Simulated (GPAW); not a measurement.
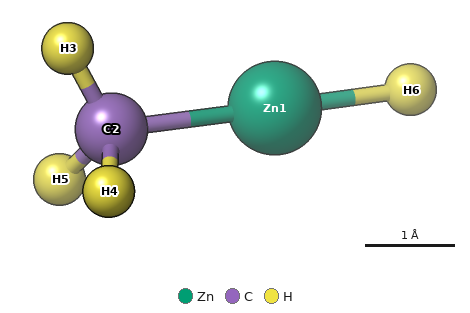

**Figure 1.** The input geometry (ball-and-stick view, seen at a tilt; atoms are numbered from 1 in the order of the input). Sticks mark near contacts. Bond lengths as drawn: C–H 1.09 to 1.16 Å, C–Zn 1.97 Å and H–Zn 1.64 Å.

## Geometry relaxation of CH4Zn

- system: CH4Zn
- method: RPBE/plane waves, scalar-relativistic datasets (GPAW 26.7.0)

The atoms were displaced at random from an optimised geometry.

### The program's output
```
Step[ FC]     Time          Energy          fmax
BFGSLineSearch:    0[  0] 00:00:00      -22.494200       2.2036
BFGSLineSearch:    1[  2] 00:00:16      -22.581321       0.7495
BFGSLineSearch:    2[  4] 00:00:30      -22.607062       0.5638
BFGSLineSearch:    3[  6] 00:00:42      -22.619155       0.3778
BFGSLineSearch:    4[  8] 00:00:57      -22.625261       0.2706
BFGSLineSearch:    5[ 10] 00:01:10      -22.627248       0.1132
BFGSLineSearch:    6[ 11] 00:01:15      -22.628568       0.0653
BFGSLineSearch:    7[ 12] 00:01:20      -22.628883       0.0137
Converged: True
Final energy = -22.62888 eV
r(H4-C1)                1.1043 Ang
r(H5-Zn0)               1.5436 Ang
```

### Trajectory as extended XYZ (Å, eV, eV/Å), 8 frames, from step=0 to step=7
```
6
Properties=species:S:1:pos:R:3:forces:R:3 step=0 energy=-22.49420
Zn    5.0184    5.3298    6.1418   -0.0296   0.0507  -0.8170
C     5.0161    5.3776    8.1067    2.0597  -0.7547   0.2099
H     4.6590    6.3070    8.5380   -0.4131   0.3751   0.1912
H     6.0901    5.2319    8.5236   -1.1640   0.3246  -0.7102
H     4.5000    4.5000    8.5127   -0.4933  -0.0041   0.0950
H     4.9986    5.2880    4.5000    0.0267   0.0136   1.0257
6
Properties=species:S:1:pos:R:3:forces:R:3 step=1 energy=-22.58132
Zn    5.0179    5.3307    6.1280    0.0352   0.0280  -0.3530
C     5.0508    5.3649    8.1102    0.0020   0.0652  -0.0120
H     4.6521    6.3133    8.5412   -0.0018  -0.3816  -0.1983
H     6.0704    5.2374    8.5116    0.1763   0.1052  -0.1510
H     4.4917    4.4999    8.5143   -0.2175   0.1707  -0.0412
H     4.9991    5.2883    4.5173   -0.0018   0.0189   0.7493
6
Properties=species:S:1:pos:R:3:forces:R:3 step=2 energy=-22.60706
Zn    5.0195    5.3320    6.1103    0.0362   0.0391   0.4017
C     5.0542    5.3667    8.1100    0.0604  -0.3948  -0.3979
H     4.6513    6.2962    8.5323   -0.1481   0.1314  -0.0013
H     6.0767    5.2428    8.5034    0.1453   0.0674  -0.1082
H     4.4808    4.5079    8.5125   -0.0940   0.1583  -0.0733
H     4.9991    5.2892    4.5538   -0.0062   0.0051   0.1721
6
Properties=species:S:1:pos:R:3:forces:R:3 step=3 energy=-22.61916
Zn    5.0217    5.3342    6.1173    0.0241   0.0018   0.3770
C     5.0563    5.3534    8.0946    0.1737   0.2675   0.0284
H     4.6457    6.2921    8.5276    0.0377  -0.1806  -0.1988
H     6.0866    5.2478    8.4958   -0.1121   0.0134  -0.1740
H     4.4721    4.5179    8.5087   -0.1243  -0.1078  -0.0038
H     4.9988    5.2898    4.5778   -0.0054   0.0137  -0.0345
6
Properties=species:S:1:pos:R:3:forces:R:3 step=4 energy=-22.62526
Zn    5.0235    5.3353    6.1322    0.0183  -0.0060   0.0675
C     5.0624    5.3552    8.0880   -0.1212  -0.0628   0.2337
H     4.6442    6.2843    8.5190    0.0138   0.0086  -0.1244
H     6.0881    5.2506    8.4868    0.0083  -0.0137  -0.0829
H     4.4641    4.5195    8.5068    0.0830   0.0661  -0.1111
H     4.9985    5.2905    4.5888   -0.0057   0.0150   0.0138
6
Properties=species:S:1:pos:R:3:forces:R:3 step=5 energy=-22.62725
Zn    5.0247    5.3355    6.1390    0.0094  -0.0146  -0.0041
C     5.0619    5.3525    8.0934   -0.0678   0.0689   0.0124
H     4.6437    6.2831    8.5127   -0.0129   0.0784  -0.0569
H     6.0880    5.2513    8.4808    0.0950  -0.0328  -0.0039
H     4.4641    4.5223    8.5025   -0.0252  -0.1102   0.0070
H     4.9982    5.2913    4.5930   -0.0024   0.0181   0.0412
6
Properties=species:S:1:pos:R:3:forces:R:3 step=6 energy=-22.62857
Zn    5.0265    5.3343    6.1447   -0.0056  -0.0123   0.0060
C     5.0592    5.3534    8.0994    0.0046  -0.0164  -0.0219
H     4.6405    6.2927    8.5024    0.0172  -0.0178  -0.0083
H     6.0946    5.2491    8.4736   -0.0650   0.0028   0.0061
H     4.4612    4.5138    8.4993    0.0411   0.0369   0.0116
H     4.9978    5.2937    4.6011    0.0026   0.0142   0.0030
6
Properties=species:S:1:pos:R:3:forces:R:3 step=7 energy=-22.62888
Zn    5.0260    5.3332    6.1440   -0.0031  -0.0088  -0.0021
C     5.0586    5.3535    8.0969    0.0035  -0.0065  -0.0017
H     4.6419    6.2919    8.5022   -0.0017   0.0038  -0.0114
H     6.0908    5.2489    8.4752   -0.0039   0.0036   0.0023
H     4.4641    4.5153    8.5010   -0.0014   0.0039   0.0131
H     4.9980    5.2949    4.6012    0.0017   0.0119  -0.0057
```

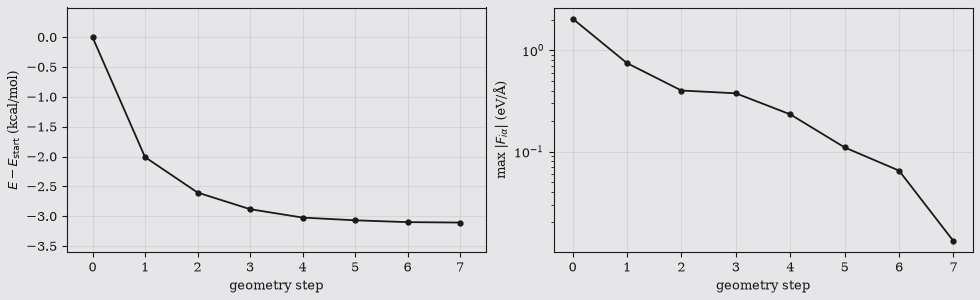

**Figure 2.** Progress of the relaxation, step by step (steps are counted from 0).

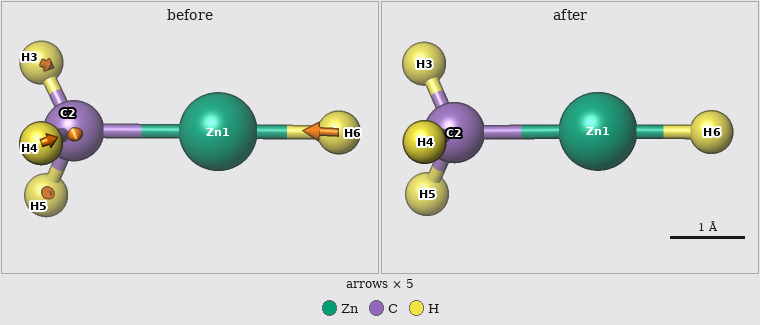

**Figure 3.** Before (left) and after (right) the relaxation, at one scale (ball-and-stick view, seen at a tilt). The orange arrows give the displacements, magnified 5 times. The energy falls by 3.11 kcal/mol in 7 geometry steps. Largest force component: 2.1 eV/Å at the start, 0.013 eV/Å at the end. The atom that moves furthest after the best rigid fit is H6 (0.10 Å). Largest moves by element: H 0.10 Å, C 0.05 Å, Zn 0.01 Å. Among the contacts that change: Zn1–H6 1.642 → 1.544 Å, C2–H4 1.161 → 1.104 Å, C2–H3 1.085 → 1.104 Å, Zn1–C2 1.965 → 1.953 Å. Among the angles that change: H4–C2–H5 101.7° → 107.8°, H3–C2–H5 112.6° → 107.9°, Zn1–C2–H3 114.7° → 111.7°. (Atoms are counted from 1 in the order of the input.)

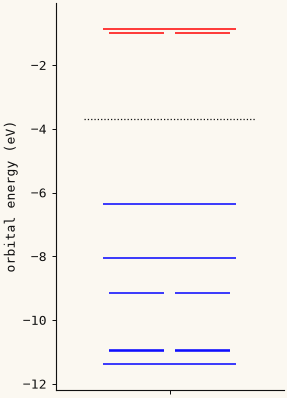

**Figure 4.** Orbital energies near the frontier; the dotted line parts filled from empty levels, and levels within 0.02 eV of each other stand side by side. Highest filled −6.36 eV, lowest empty −1.00 eV, 5.36 eV apart.

The run was set up as follows.

### Input (relax.py)
```python
from ase.io import read, write
from ase.optimize import BFGSLineSearch
from gpaw import GPAW, PW

# Structure
molecule = read("run.xyz")
molecule.center(vacuum=4.5)

# Calculator
calc = GPAW(mode=PW(400),
            mixer={"name": "msr1", "beta": 0.25, "nmaxold": 5, "weight": 20.0},
            xc="RPBE",
            maxiter=100,
            symmetry="off",
            occupations={"name": "fermi-dirac", "width": 0.02},
            txt="run.txt")
molecule.calc = calc

opt = BFGSLineSearch(molecule, trajectory="run.traj")
converged = opt.run(fmax=0.05, steps=100)
print("Converged:", converged)
print(f"Final energy = {molecule.get_potential_energy():.5f} eV")
print(f"r(H4-C1)                {molecule.get_distance(4, 1):.4f} Ang")
print(f"r(H5-Zn0)               {molecule.get_distance(5, 0):.4f} Ang")
write("relaxed.xyz", molecule)
```

### File run.xyz
```
6

Zn    -0.032570    -0.011689    -1.211155
C     -0.034889     0.036125     0.753713
H     -0.391920     0.965520     1.185002
H      1.039099    -0.109606     1.170568
H     -0.550952    -0.841483     1.159683
H     -0.052302    -0.053445    -2.852985
```

Command:
```bash
python relax.py > relax.log
```

### Results in brief

- outcome: converged
- energy relative to the program's reference atoms: −22.6289 eV
- largest force: 0.014 eV/Å
- HOMO: −6.36 eV
- LUMO: −1.00 eV
- dipole moment: 0.52 D
- hardware: 1 thread of Arm Neoverse V2, 24 GiB of memory available, shared host
- wall time: 91 s
- peak memory: 0.4 GiB

Settings noted for this run: mixer set to msr1; beta set to 0.25; nmaxold set to 5; weight set to 20.0.
